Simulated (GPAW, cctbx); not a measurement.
# Spherical atoms fitted to a bonded crystal: HfO₂

HfO₂ in the tetragonal space group P4₂/nmc, a = 3.607 Å and c = 5.217 Å. X-ray intensities were simulated from a density by PBE in GPAW (a 550 eV cutoff and 5 × 5 × 4 k-points), with known thermal motion and noise (60,000 counts for the strongest reflection, and 1.5 % on top), and then refined in cctbx with spherical atoms, as is usual. The goodness of fit tells how far the misfit exceeds the noise, for three ranges of the data; d is the spacing of the reflecting planes.

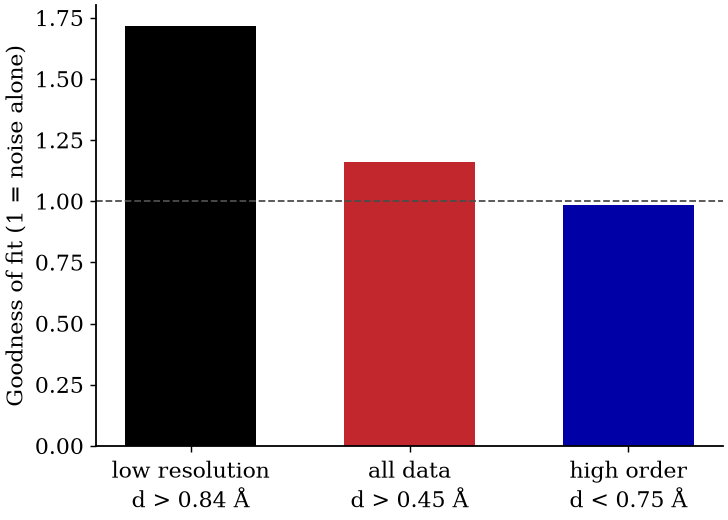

With the low-resolution data alone the goodness of fit is 1.7, with the high-order data 1.0. Electrons moved by bonding scatter mostly to low angles, and spherical atoms can't follow them there. In all three fits the displacement parameters stay within 5 % or three standard uncertainties of the true ones.

| data | unique reflections | goodness of fit | R1 (%) |
| --- | --- | --- | --- |
| low resolution | 43 | 1.72 | 0.41 |
| all data | 231 | 1.16 | 0.34 |
| high order | 175 | 0.98 | 0.31 |

Pure HfO₂ takes this form only at high temperature.

Measured cost of the runs behind these results (HfO2), on shared hosts:

| program | run | level | atoms | k-mesh | cutoff | hardware | runs | wall time |
| --- | --- | --- | --- | --- | --- | --- | --- | --- |
| GPAW | SCF and density | PBE | 6 | 5×5×4 | 550 eV | 8 MPI ranks of Arm Neoverse N1 | 1 | 15 s |
| cctbx | simulated reflections | – | – | – | – | 1 thread of Arm Neoverse N1 | 1 | 0.5 s |
| cctbx | refinement | – | – | – | – | 1 thread of Arm Neoverse N1 | 3 | 0.57 to 0.61 s each |

Each time is that of one step. Some steps read the files of earlier runs, which need not all be listed here.
